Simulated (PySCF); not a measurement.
C$_{2}$H$_{11}$BO$_{2}$Si$_{2}$

```xyz
18

O     2.8785   -0.3334   -1.3688
B     2.8339   -0.1313   -0.0357
O     3.9936   -0.3741    0.6443
Si    1.1518    0.5159    0.7679
C    -0.4207   -0.1597   -0.0740
C    -1.7125    0.4146    0.5056
Si   -3.2658   -0.2953   -0.3266
H     3.7279   -0.6282   -1.7062
H     3.9924   -0.2425    1.5899
H     1.0339    1.9900    0.7710
H     1.0410    0.1761    2.2096
H    -0.4429   -1.2490    0.0102
H    -0.3758    0.0590   -1.1429
H    -1.6951    1.5010    0.4034
H    -1.7411    0.2157    1.5785
H    -3.3136   -1.7459   -0.1198
H    -3.2296   -0.0211   -1.7658
H    -4.4645    0.3146    0.2534
```

Geometry: GFN2-xTB.

All numbers below come from PBE0/pcSseg-1, SCF density, gas phase, non-relativistic in PySCF.

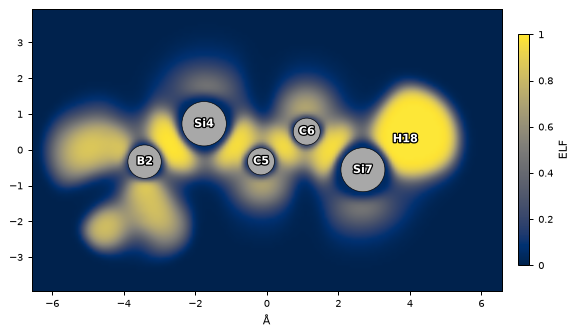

Figure 1. ELF on the plane of atoms B2, Si4 and C5. Grey discs cover the atomic cores.

**What does the map show?**

The section cuts through B, Si, C and H sites.
C–C (1.53 Å): the ELF peaks at about 0.95 between the atoms, as expected for a shared electron pair.
C–Si (1.90 Å): the ELF peaks at about 0.95 between the atoms: a shared electron pair.
Si–B (1.97 Å): the ELF peaks at about 1 between the atoms; localised, covalent bonding.
Si–H (1.46 Å): the ELF climbs to about 1 towards the hydrogen, as it does in any bond to H.
The ELF also peaks beside O3, away from the bonds: lone-pair regions.

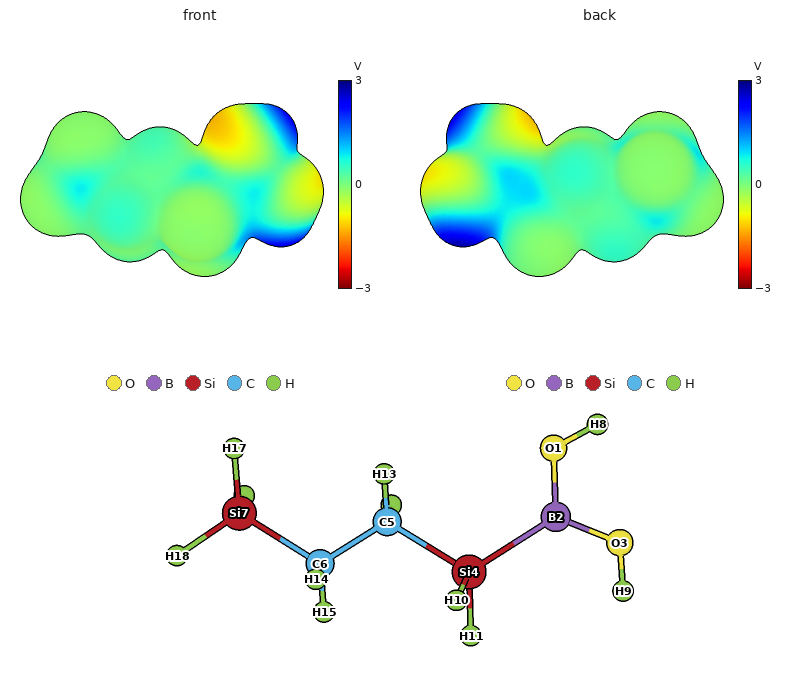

Figure 2. The electrostatic potential painted on the density surface at 0.002 e/bohr³, seen from the front and from behind; red is negative and blue positive. The bare structure is drawn below in the same view.

**Where is the surface potential most negative and most positive?**

The most negative region (about −1.2 V, or −28 kcal/mol for a unit charge) lies over O1, the most positive (about +2.6 V, or +60 kcal/mol for a unit charge) over H9. O1 is a likely acceptor of a hydrogen bond.

Time and hardware: the PBE0/pcSseg-1 NMR shielding run behind this (18 atoms in its input) took 45 s of wall time on one thread of Intel Xeon at 2.6 GHz, with a peak memory of 0.83 GiB. The host was shared, so the time is rough.
